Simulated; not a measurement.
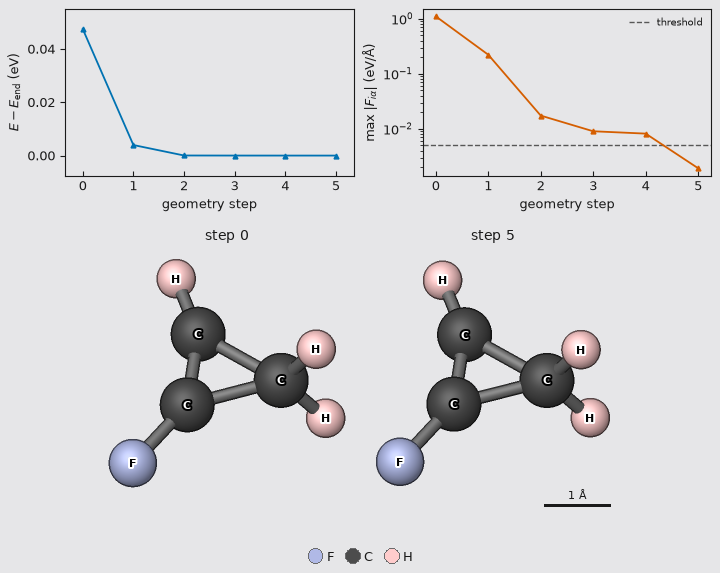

First and last geometry of a relaxation of C$_{3}$H$_{3}$F, with the history of the run. Style: ball-and-stick. Shown at a tilt.



Theory: RKS PBE0-D4/def2-TZVP. (force threshold 0.005 eV/Å; at most 200 steps)

**Did the run converge, and what did it change?**

It converged. After 5 geometry steps the energy has fallen by 0.047 eV. The largest force component goes from 1.1 to 0.0019 eV/Å. The largest moves after the best rigid fit, 0.029 Å, are those of F and H atoms. Largest moves by element: F 0.029 Å, H 0.029 Å, C 0.017 Å. Among the contacts that change: C–C 1.302 → 1.279 Å, C–H 1.111 → 1.091 Å, C–H 1.092 → 1.074 Å, C–C 1.478 → 1.461 Å. Cost: 18 s on 2 threads of Intel Xeon Platinum 8259CL @ 2.50GHz, on a shared host.

```tsv
step	E − E(0), eV	largest force component, eV/Å
0	0.0000	1.1044
1	-0.0435	0.2218
2	-0.0475	0.0174
3	-0.0475	0.0090
4	-0.0475	0.0082
5	-0.0475	0.0019
```
